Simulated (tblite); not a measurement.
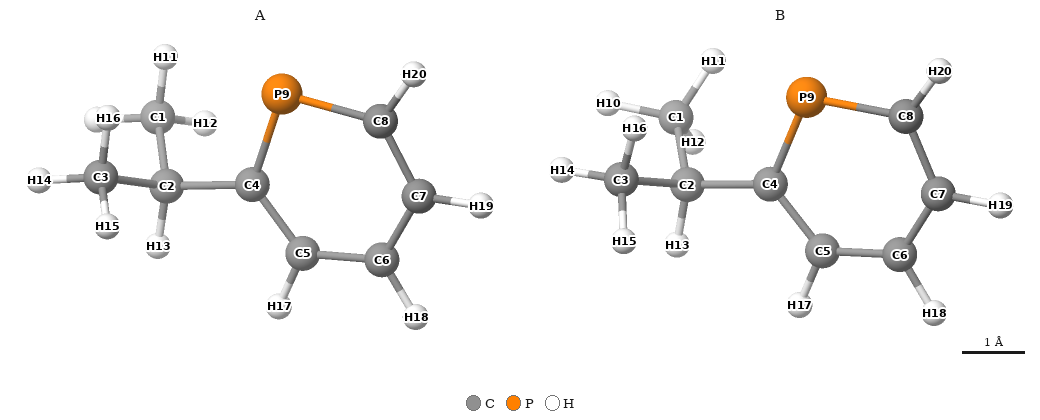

Two geometries of C8H11P, drawn at one scale. One is the start of a relaxation, the other its converged end. A ball-and-stick model, seen at a tilt.

These are results of tblite, GFN2-xTB geometry optimisation, gas phase, not measurements. 

Which of the two is the end point?

Answer. Structure A is the relaxed one. The energy falls by 14.1 kcal/mol in 74 geometry steps. The atom that moves furthest after the best rigid fit is H12 (0.65 Å). Largest moves by element: H 0.65 Å, C 0.16 Å, P 0.09 Å. Among the contacts that change: C1–C2 1.490 → 1.528 Å, C1–H10 1.125 → 1.088 Å, C2–C4 1.478 → 1.511 Å, C3–H15 1.115 → 1.088 Å. Bond angles that change, for instance: C7–C8–P9 115.6° → 125.8°, C4–P9–C8 110.0° → 100.6°, C5–C4–P9 116.1° → 123.2°. Groups turn about C1–C2 by about 30°.

The GFN2-xTB geometry optimisation behind this (20 atoms in its input) took 0.58 s of wall time on one thread of Arm Neoverse V1, with a peak memory of 0.18 GiB. The host was shared with other jobs, which can slow a run.
